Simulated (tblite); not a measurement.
Run report: B₃SiH₄ClO₃, geometry relaxation

The run: geometry relaxation of B₃SiH₄ClO₃. Method and program: GFN2-xTB geometry optimisation, gas phase (tblite 0.8.0).

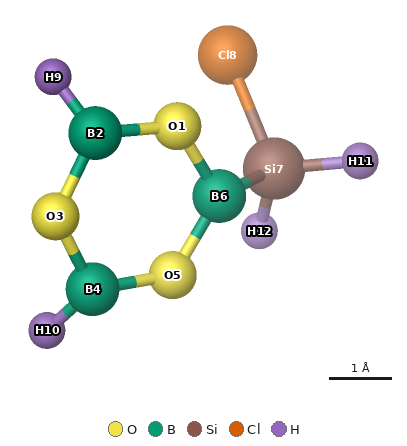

Figure 1. The input geometry (ball-and-stick view, seen at a tilt; atoms are numbered from 1 in the order of the input). Bond lengths as drawn: B–H 1.16 Å, B–O 1.48 to 1.52 Å, B–Si 1.94 Å, Cl–Si 2.14 Å and H–Si 1.42 to 1.43 Å.

Summary

```tsv
quantity	value
outcome	converged
total energy	−667.7151 eV
hardware	1 CPU thread, shared host
wall time	2.2 s
peak memory	0.17 GiB
```

The input
```
{"job": {"kind": "relax", "xc": "GFN2-xTB", "basis": "xTB"}, "charge": 0, "multiplicity": 1}
O      0.459011    -0.613021     0.845468
B      0.528167    -1.722365    -0.192009
O      1.359018    -1.412782    -1.410610
B      2.118089    -0.155685    -1.608316
O      1.971937     0.857519    -0.530946
B      1.183293     0.689148     0.731589
Si     0.196843     2.242065     1.347363
Cl    -1.890904     1.787070     1.432433
H     -0.473450    -2.273288    -0.364865
H      2.097800     0.265871    -2.691873
H      0.653581     2.609131     2.650170
H      0.394260     3.319480     0.447606
```

The first line tells a small driver script what to run in tblite; the rest is the geometry in Å.

Launch command:
```bash
OMP_NUM_THREADS=1 python <driver script> task.json out
```

The program's output
```
step      E/eV     max force
  0    -664.88059    5.231
  1    -666.14709    3.147
  2    -666.97295    2.468
  3    -667.14655    0.954
  4    -667.21807    0.592
  5    -667.28205    0.547
  6    -667.30951    0.538
  7    -667.35567    0.465
  8    -667.39345    0.637
  9    -667.44267    0.642
 10    -667.47966    0.509
 11    -667.51610    0.464
 12    -667.54181    0.383
 13    -667.55775    0.378
 14    -667.56671    0.230
 15    -667.57417    0.210
 16    -667.58354    0.246
 17    -667.59297    0.335
 18    -667.59984    0.279
 19    -667.60428    0.186
 20    -667.60868    0.192
 21    -667.61419    0.280
 22    -667.62036    0.314
 23    -667.62641    0.246
 24    -667.63290    0.189
 25    -667.64142    0.253
 26    -667.65141    0.310
 27    -667.66166    0.264
 28    -667.67137    0.253
 29    -667.67999    0.228
 30    -667.68876    0.265
 31    -667.69432    0.206
 32    -667.69707    0.138
 33    -667.69882    0.106
 34    -667.70048    0.164
 35    -667.70277    0.191
 36    -667.70594    0.176
 37    -667.70795    0.113
 38    -667.70927    0.115
 39    -667.71060    0.091
 40    -667.71169    0.079
 41    -667.71241    0.057
 42    -667.71289    0.080
 43    -667.71339    0.094
 44    -667.71389    0.080
 45    -667.71423    0.040
 46    -667.71441    0.028
 47    -667.71449    0.022
 48    -667.71455    0.021
 49    -667.71459    0.016
 50    -667.71461    0.010
 51    -667.71462    0.010
 52    -667.71464    0.011
 53    -667.71466    0.016
 54    -667.71470    0.022
 55    -667.71476    0.026
 56    -667.71483    0.023
 57    -667.71488    0.018
 58    -667.71490    0.015
 59    -667.71493    0.016
 60    -667.71497    0.024
 61    -667.71503    0.025
 62    -667.71507    0.016
 63    -667.71509    0.008
 64    -667.71510    0.007
```

Trajectory as extended XYZ (Å, eV, eV/Å), 9 of the 33 frames kept, from step=0 to step=64
```
12
Properties=species:S:1:pos:R:3:forces:R:3 step=0 energy=-664.88059
O     0.4590   -0.6130    0.8455    2.0580  -0.1890  -2.1930
B     0.5282   -1.7224   -0.1920    1.3400   4.9450  -1.0590
O     1.3590   -1.4128   -1.4106    0.1610   1.3390   2.4310
B     2.1181   -0.1557   -1.6083   -3.8130  -0.1580   3.1070
O     1.9719    0.8575   -0.5309   -0.6280  -2.3090   0.5680
B     1.1833    0.6891    0.7316   -0.5240  -3.3180  -3.7330
Si    0.1968    2.2421    1.3474   -1.0030  -1.2050   0.3180
Cl   -1.8909    1.7871    1.4324    1.4100   0.3700  -0.0550
H    -0.4735   -2.2733   -0.3649    0.3270  -0.6750   0.2800
H     2.0978    0.2659   -2.6919    0.8350  -0.2210   0.0130
H     0.6536    2.6091    2.6502   -0.0580   0.5240   0.8810
H     0.3943    3.3195    0.4476   -0.1040   0.8980  -0.5590
12
Properties=species:S:1:pos:R:3:forces:R:3 step=8 energy=-667.39345
O     0.5023   -0.6182    0.7379   -0.1430  -0.0440  -0.1690
B     0.5059   -1.5088   -0.2810   -0.3100  -0.5520   0.0660
O     1.2879   -1.3358   -1.3724   -0.1850   0.3210   0.1050
B     1.8836   -0.1279   -1.5188    0.3270   0.0100  -0.4670
O     1.8933    0.7923   -0.5256   -0.1680  -0.0720  -0.1790
B     1.0688    0.5996    0.5432    0.1630   0.1210   0.2000
Si    0.2711    2.1671    1.3509   -0.2430   0.1050   0.1520
Cl   -1.7227    1.8283    1.4336   -0.1550  -0.0500   0.0380
H    -0.2996   -2.3541   -0.2935    0.1030  -0.2760   0.1520
H     2.2584    0.1767   -2.5786    0.3440   0.0040  -0.1110
H     0.6022    2.6431    2.6764    0.1600   0.1170   0.3720
H     0.3467    3.3310    0.4839    0.1070   0.3180  -0.1590
12
Properties=species:S:1:pos:R:3:forces:R:3 step=16 energy=-667.58354
O     0.4266   -0.6029    0.6829   -0.0530   0.0380  -0.2180
B     0.4460   -1.5279   -0.3161    0.1390  -0.1560   0.0460
O     1.1495   -1.2823   -1.4591   -0.0780   0.1970   0.1230
B     1.8513   -0.1212   -1.5843    0.1600  -0.1150   0.0310
O     1.8073    0.8109   -0.5936   -0.1550  -0.0640  -0.0660
B     0.9941    0.6272    0.4945    0.0160   0.0790   0.0200
Si    0.2835    2.2231    1.4053   -0.1670  -0.1300  -0.0560
Cl   -1.7189    1.8348    1.4673    0.0050   0.0900   0.0790
H    -0.1397   -2.5382   -0.1909    0.0790   0.1090  -0.0060
H     2.5010    0.0900   -2.5370   -0.0530  -0.0640   0.0360
H     0.6264    2.6797    2.7586    0.0530  -0.0690  -0.0830
H     0.3706    3.4000    0.5284    0.0540   0.0860   0.0940
12
Properties=species:S:1:pos:R:3:forces:R:3 step=24 energy=-667.63290
O     0.3571   -0.5740    0.6253    0.0520   0.0680  -0.1260
B     0.4613   -1.5399   -0.3229    0.0790  -0.0490   0.0000
O     1.1431   -1.2776   -1.4691    0.0810  -0.1110   0.0130
B     1.8667   -0.1346   -1.5943    0.0220  -0.1290   0.0130
O     1.7585    0.8379   -0.6509   -0.1240  -0.1270   0.0210
B     0.9031    0.6591    0.4046   -0.0500   0.1670   0.0730
Si    0.2222    2.2186    1.3739   -0.0790   0.1280   0.0730
Cl   -1.7851    1.9297    1.5690    0.1050   0.0970   0.0020
H    -0.0107   -2.5917   -0.1411   -0.0590  -0.0290  -0.0250
H     2.5891   -0.0109   -2.5015    0.0240   0.0890  -0.0680
H     0.6844    2.5928    2.7135    0.0420  -0.1320   0.0980
H     0.4079    3.4837    0.6497   -0.0930   0.0260  -0.0750
12
Properties=species:S:1:pos:R:3:forces:R:3 step=32 energy=-667.69707
O     0.2531   -0.5298    0.5203   -0.0550   0.0530  -0.0200
B     0.5155   -1.5751   -0.3078   -0.0160   0.0260  -0.0250
O     1.3027   -1.3805   -1.3976    0.0930  -0.0600  -0.0040
B     1.9164   -0.1869   -1.5953   -0.0120   0.0240  -0.0020
O     1.6648    0.8511   -0.7506   -0.0940   0.0370  -0.0280
B     0.7605    0.7171    0.2693    0.0130   0.0160   0.0340
Si    0.1745    2.2645    1.3444   -0.0080  -0.0330  -0.0090
Cl   -1.8168    2.1730    1.7178   -0.0310  -0.0380  -0.0160
H     0.0672   -2.6340   -0.1023   -0.0340   0.0020   0.0610
H     2.6482   -0.0504   -2.4960    0.0300   0.0340  -0.0030
H     0.7715    2.3344    2.6884    0.0420   0.0520  -0.0130
H     0.3400    3.6096    0.7652    0.0740  -0.1140   0.0240
12
Properties=species:S:1:pos:R:3:forces:R:3 step=40 energy=-667.71169
O     0.1926   -0.5143    0.4662   -0.0170   0.0220   0.0340
B     0.5255   -1.5793   -0.3081    0.0030   0.0030   0.0300
O     1.3862   -1.4081   -1.3460    0.0140  -0.0270  -0.0210
B     1.9246   -0.1865   -1.5964    0.0070   0.0160   0.0180
O     1.5920    0.8735   -0.8085   -0.0210   0.0150   0.0220
B     0.7063    0.7297    0.2258   -0.0460   0.0210  -0.0200
Si    0.1635    2.2473    1.3547    0.0160   0.0530  -0.0560
Cl   -1.8257    2.2083    1.7442    0.0130  -0.0450   0.0110
H     0.0752   -2.6306   -0.0658    0.0140  -0.0210  -0.0450
H     2.6749   -0.0417   -2.4831   -0.0210  -0.0030   0.0190
H     0.8118    2.3024    2.6750   -0.0070  -0.0030   0.0230
H     0.3707    3.5925    0.7982    0.0440  -0.0300  -0.0140
12
Properties=species:S:1:pos:R:3:forces:R:3 step=48 energy=-667.71455
O     0.1765   -0.5124    0.4623    0.0050  -0.0080  -0.0060
B     0.5277   -1.5796   -0.3024   -0.0040  -0.0010  -0.0020
O     1.4038   -1.4100   -1.3283    0.0030   0.0000  -0.0060
B     1.9239   -0.1828   -1.5893   -0.0040   0.0080   0.0000
O     1.5698    0.8808   -0.8162   -0.0070  -0.0080   0.0050
B     0.6853    0.7331    0.2175    0.0010   0.0000   0.0110
Si    0.1674    2.2522    1.3509   -0.0070   0.0170  -0.0110
Cl   -1.8193    2.1938    1.7505    0.0080   0.0060   0.0050
H     0.0792   -2.6356   -0.0763    0.0060   0.0000  -0.0030
H     2.6732   -0.0361   -2.4755   -0.0020  -0.0010   0.0090
H     0.8120    2.2993    2.6748   -0.0030   0.0040  -0.0090
H     0.3980    3.5905    0.7880    0.0040  -0.0180   0.0060
12
Properties=species:S:1:pos:R:3:forces:R:3 step=56 energy=-667.71483
O     0.1754   -0.5201    0.4630    0.0020   0.0030  -0.0070
B     0.5287   -1.5840   -0.3058    0.0050   0.0100   0.0020
O     1.4030   -1.4097   -1.3328   -0.0030   0.0130   0.0030
B     1.9218   -0.1803   -1.5882    0.0050   0.0010   0.0140
O     1.5637    0.8799   -0.8126   -0.0060  -0.0080  -0.0030
B     0.6785    0.7281    0.2202    0.0030   0.0010  -0.0020
Si    0.1644    2.2529    1.3475    0.0170   0.0050   0.0010
Cl   -1.8180    2.2056    1.7594   -0.0210   0.0070   0.0010
H     0.0849   -2.6414   -0.0793    0.0010  -0.0100  -0.0070
H     2.6779   -0.0288   -2.4676   -0.0070  -0.0050  -0.0010
H     0.8123    2.3025    2.6692    0.0080   0.0010   0.0030
H     0.4050    3.5885    0.7828   -0.0050  -0.0180  -0.0040
12
Properties=species:S:1:pos:R:3:forces:R:3 step=64 energy=-667.71510
O     0.1733   -0.5279    0.4637   -0.0050  -0.0010  -0.0030
B     0.5303   -1.5882   -0.3084    0.0070   0.0010   0.0010
O     1.4064   -1.4079   -1.3325    0.0020   0.0020  -0.0020
B     1.9218   -0.1765   -1.5835   -0.0020   0.0020  -0.0020
O     1.5566    0.8807   -0.8079    0.0000  -0.0040   0.0040
B     0.6719    0.7226    0.2243   -0.0020  -0.0020   0.0020
Si    0.1625    2.2505    1.3490    0.0040   0.0020  -0.0010
Cl   -1.8200    2.2252    1.7671   -0.0030  -0.0010   0.0010
H     0.0897   -2.6489   -0.0893   -0.0020   0.0020   0.0000
H     2.6779   -0.0205   -2.4618    0.0010  -0.0040  -0.0020
H     0.8185    2.3064    2.6666    0.0010   0.0020   0.0020
H     0.4087    3.5776    0.7687   -0.0010   0.0010   0.0000
```

Hardware: one thread of Arm Neoverse V1. The machine was shared with other jobs.
